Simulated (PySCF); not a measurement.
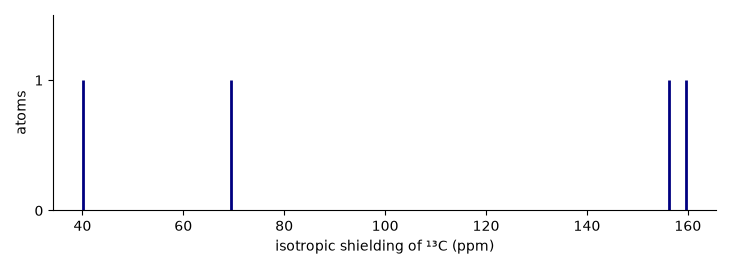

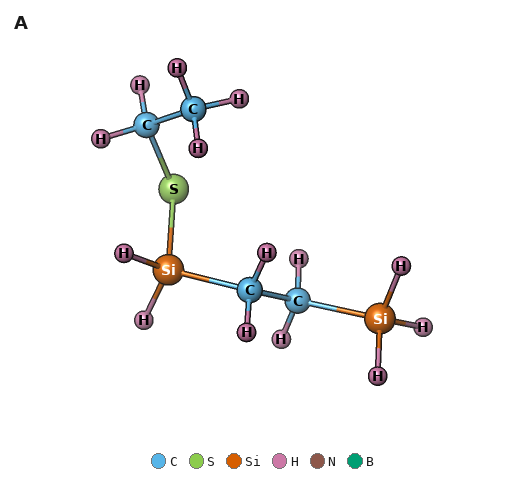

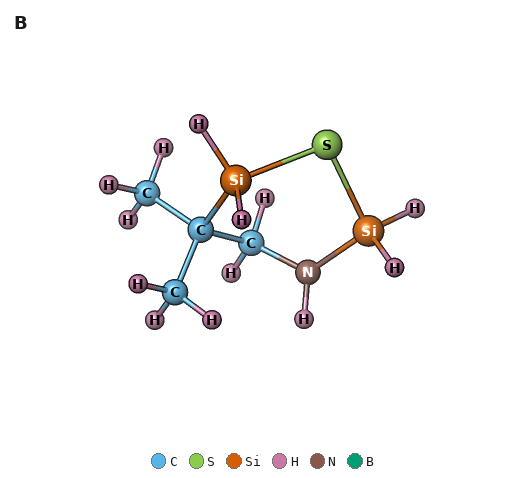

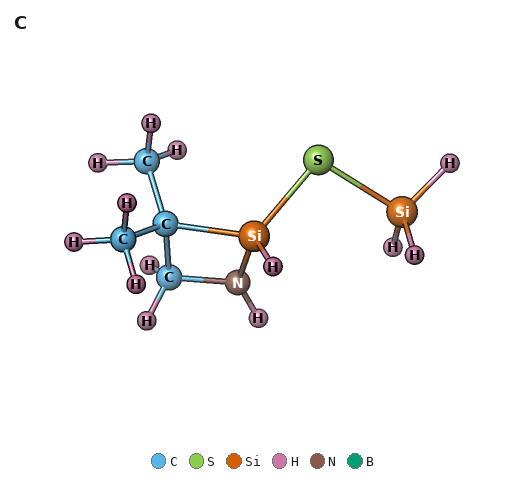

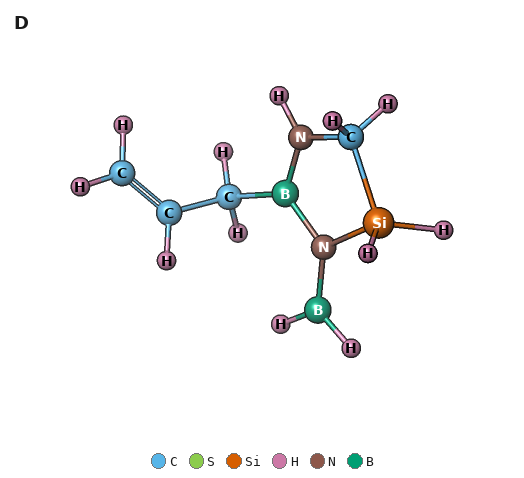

The sticks are computed shieldings of one of the molecules, for one fixed geometry (GFN2-xTB) with near-equal lines merged to their mean. Low shielding means a high chemical shift. Method: GIAO PBE0/pcSseg-1 NMR shielding, non-relativistic, gas phase (PySCF 2.14.0).

Which molecule gives this pattern?

Answer. D, `BN1[SiH2]CNB1CC=C`. Its 4 C atoms give lines at 40.2, 69.5, 156.2, 159.6 ppm.

The geometry is semi-empirical. Around B, Si such bond lengths and angles can be off by a tenth of an ångström or more and by several degrees, and values that hang on the shape move with them.

Timing: 4 timed runs behind this (PBE0/pcSseg-1 NMR shielding; inputs of 21 atoms) needed 66 to 80 s of wall time each, on one thread of Arm Neoverse N1. The hosts were shared, so the times are rough.
